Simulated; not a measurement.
## Single-point calculation of SnH₃OF (charge −1)

The run: single-point calculation of SnH₃OF, charge −1, multiplicity 2. Method and program: PBE/def2-TZVP, UKS, core potentials def2-TZVP.

The geometry was optimised with wB97X-V/def2-SVP.

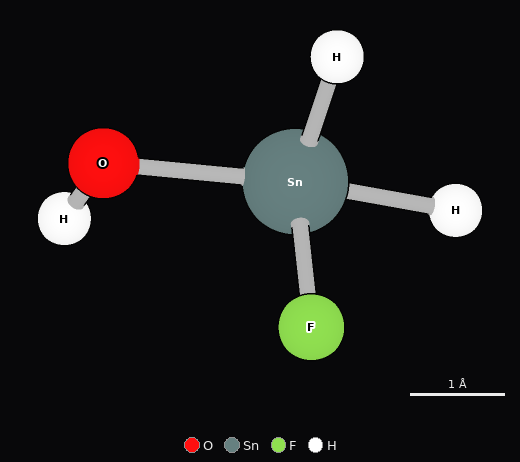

Figure 1. The structure (ball-and-stick view, seen at a tilt). Sticks mark near contacts. Bond lengths as drawn: F–Sn 1.99 Å, H–O 0.97 Å, H–Sn 1.77 to 1.88 Å and O–Sn 2.11 Å.

**Input**
```yaml
crystal:
  periodic: [false, false, false]
  atoms:
    - {symbol: O, position_ang: [-1.567963, -0.686464, -0.238915]}
    - {symbol: Sn, position_ang: [0.219115, 0.420780, -0.057888]}
    - {symbol: F, position_ang: [1.330869, -1.229856, 0.064642]}
    - {symbol: H, position_ang: [-1.644261, -0.853942, -1.188689]}
    - {symbol: H, position_ang: [1.757112, 1.482504, -0.271136]}
    - {symbol: H, position_ang: [-0.052872, 0.802877, 1.645885]}
basis:
  gaussian:
    orbitals: def2-TZVP
total_charge: -1
magnetization:
  spin_polarized: true
  initial_magnetization: 1
hamiltonian:
  xc: {name: PBE}
```

Command:
```bash
dft run in.yaml --threads 1 --pin off --max-ram 3480MiB --events-out events.jsonl --progress --plain --runs-dir runs
```

**Output**
```
Functional definition: PBE
  name "PBE"
  parameter kappa = 0.804
  parameter beta = 0.06672455060314922
  exchange = pbe_x(kappa = kappa, mu = beta*pi^2/3)
  correlation = pbe_c(beta = beta)
827 factors; their error is unknown
mean field evaluation 1: about -10639.2475 eV, gradient 2.9e1 eV
mean field evaluation 2: about -10619.2075 eV, gradient 7.9e1 eV
mean field evaluation 4: about -10642.6767 eV, gradient 6.3e0 eV
mean field evaluation 8: about -10642.7936 eV, gradient 1.3e-1 eV
mean field evaluation 16: about -10642.7857 eV, gradient 3.2e-4 eV
mean field -10642.78574366 eV, -391.1151621401 hartree, gradient 6.8e-6 eV, S^2 0.753262; 0 other end points of the search recorded, 0 dependent functions left out
reference -10642.78579671 eV, -391.1151640897 hartree; 22, 21 occupied and 108, 109 virtual orbitals, 827 factors
Total energy: -10642.78579671 eV, -391.1151640897 hartree
```

**Key numbers**

```csv
quantity,value
outcome,converged
total energy,−391.115164 hartree
basis functions,130
⟨S²⟩,0.753
SCF solution under orbital rotations,stable
hardware,"1 thread of Intel Xeon (Sapphire Rapids), 32 GiB of memory available, shared host"
wall time,2.8 s
peak memory,0.17 GiB
```
